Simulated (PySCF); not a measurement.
# Geometry relaxation, with input and output: CO3Se

CO3Se, SMILES O=[Se]=O.[C-]#[O+], computed with PBE0-D3(BJ)/def2-SVPD geometry optimisation, gas phase (PySCF 2.14.0).

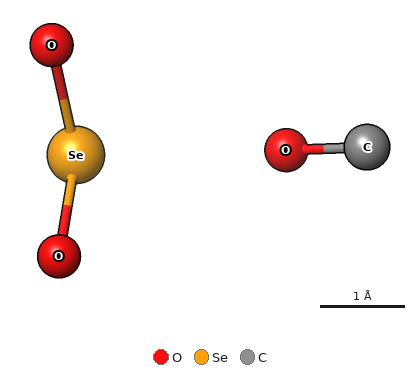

Figure 1. The structure as given in the input (ball-and-stick view, seen on its broad side). Bond lengths as drawn: C–O 1.13 Å and O–Se 1.55 to 1.56 Å.

Results in brief:

```csv
quantity,value
outcome,converged
total energy,−2664.190729 hartree
dipole moment,2.81 D
point group,C1
hardware,"1 CPU thread, shared host"
wall time,44 s
peak memory,0.55 GiB
```

Input file:
```
{"job": {"xc": "PBE0", "basis": "def2-SVPD", "d3": "d3bj", "grid": 2, "kind": "geom", "shake": 0.01}, "charge": 0, "multiplicity": 1, "parts": [{"atoms": "0-2", "charge": 0, "multiplicity": 1}, {"atoms": "3-4", "charge": 0, "multiplicity": 1}]}
O     -1.217644    -0.507662     0.208887
Se     0.162164    -0.454700    -0.493493
O      1.153688     0.358956     0.389645
C      1.042359    -3.510718     1.276644
O      0.844874    -2.711387     0.507542
```

The first line tells a small driver script what to run in PySCF; the rest is the geometry in Å.

Launch command:
```bash
OMP_NUM_THREADS=1 python <driver script> task.json out
```

Output:
```
step   0  E = -2664.17642173  max force = 0.068404
step   1  E = -2664.18826009  max force = 0.012206
step   2  E = -2664.19014799  max force = 0.002850
step   3  E = -2664.19057183  max force = 0.001441
step   4  E = -2664.19070058  max force = 0.001038
step   5  E = -2664.19072531  max force = 0.000278
step   6  E = -2664.19072888  max force = 0.000220
optimisation converged
```

Trajectory as extended XYZ (Å, eV, eV/Å), 7 frames, from step=0 to step=6:
```
5
Properties=species:S:1:pos:R:3:forces:R:3 step=0 energy=-72495.93304
O    -1.2176   -0.5077    0.2089   -3.5175  -0.4664   1.2159
Se    0.1622   -0.4547   -0.4935    0.8371  -0.3914  -2.9358
O     1.1537    0.3590    0.3896    2.4533   1.5576   1.3911
C     1.0424   -3.5107    1.2766    0.1203  -0.4677   0.4174
O     0.8449   -2.7114    0.5075    0.1068  -0.2322  -0.0886
5
Properties=species:S:1:pos:R:3:forces:R:3 step=1 energy=-72496.25517
O    -1.3192   -0.4685    0.1696    0.4462  -0.0472  -0.3669
Se    0.1343   -0.3610   -0.5378   -0.3210   0.6277   0.5951
O     1.2070    0.4555    0.3587   -0.2257  -0.2712  -0.3791
C     1.0658   -3.5864    1.3194   -0.0061   0.0293  -0.0519
O     0.8722   -2.7887    0.5412    0.1066  -0.3385   0.2028
5
Properties=species:S:1:pos:R:3:forces:R:3 step=2 energy=-72496.30655
O    -1.3430   -0.4230    0.1298    0.1261   0.0200  -0.0366
Se    0.1050   -0.2712   -0.5597   -0.0782   0.1466  -0.0027
O     1.1980    0.5112    0.3272   -0.0831  -0.0447  -0.0307
C     1.0783   -3.6384    1.3628    0.0123  -0.0596   0.0420
O     0.9011   -2.8639    0.5599    0.0229  -0.0622   0.0280
5
Properties=species:S:1:pos:R:3:forces:R:3 step=3 energy=-72496.31808
O    -1.3474   -0.3879    0.1068   -0.0601  -0.0162   0.0101
Se    0.0908   -0.2181   -0.5901   -0.0029   0.0401  -0.0741
O     1.1804    0.5466    0.3108    0.0513   0.0273   0.0275
C     1.0859   -3.6764    1.3901    0.0077  -0.0423   0.0291
O     0.9176   -2.9084    0.5791    0.0040  -0.0089   0.0075
5
Properties=species:S:1:pos:R:3:forces:R:3 step=4 energy=-72496.32158
O    -1.3555   -0.3650    0.0817   -0.0358  -0.0036   0.0130
Se    0.0821   -0.1766   -0.6125    0.0174   0.0071  -0.0534
O     1.1733    0.5747    0.2989    0.0190   0.0130   0.0220
C     1.0916   -3.7085    1.4092    0.0006  -0.0132   0.0013
O     0.9279   -2.9379    0.5996   -0.0011  -0.0034   0.0171
5
Properties=species:S:1:pos:R:3:forces:R:3 step=5 energy=-72496.32226
O    -1.3590   -0.3504    0.0615   -0.0053   0.0012  -0.0059
Se    0.0801   -0.1521   -0.6286    0.0085   0.0010  -0.0073
O     1.1688    0.5900    0.2941    0.0024  -0.0006   0.0045
C     1.0946   -3.7311    1.4187   -0.0016  -0.0045  -0.0056
O     0.9316   -2.9517    0.6175   -0.0040   0.0029   0.0143
5
Properties=species:S:1:pos:R:3:forces:R:3 step=6 energy=-72496.32235
O    -1.3601   -0.3421    0.0447    0.0071   0.0045  -0.0113
Se    0.0822   -0.1394   -0.6379    0.0042  -0.0041   0.0077
O     1.1673    0.5959    0.2947   -0.0035  -0.0046   0.0006
C     1.0956   -3.7456    1.4215   -0.0024  -0.0018  -0.0068
O     0.9309   -2.9550    0.6317   -0.0053   0.0060   0.0099
```

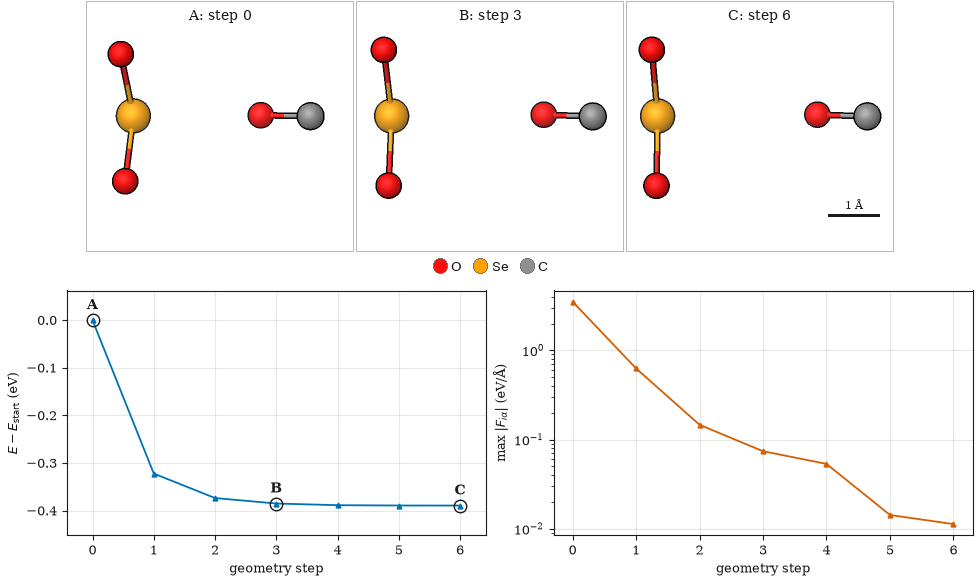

Figure 2. Frames of the relaxation (ball-and-stick view, seen on its broad side) above the curves, on which the letters mark them (steps are counted from 0).

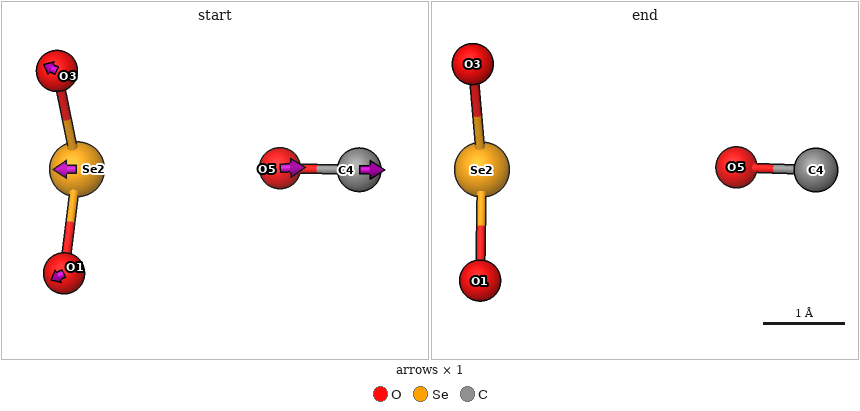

Figure 3. Before (left) and after (right) the relaxation, at one scale (ball-and-stick view, seen on its broad side). The pink arrows give the displacements, at true length. Over 6 geometry steps the energy falls by 0.389 eV. The largest force component goes from 3.5 to 0.011 eV/Å. The largest moves after the best rigid fit, 0.33 Å, are those of C4 and O5. Largest moves by element: C 0.33 Å, O 0.33 Å, Se 0.31 Å. Among the contacts that change: O1–Se2 1.549 → 1.608 Å, Se2–O3 1.557 → 1.609 Å. Among the angles that change: O1–Se2–O3 109.1° → 114.6°. (Atoms are counted from 1 in the order of the input.)

Hardware: one thread of Arm Neoverse V2. The machine was shared with other jobs.
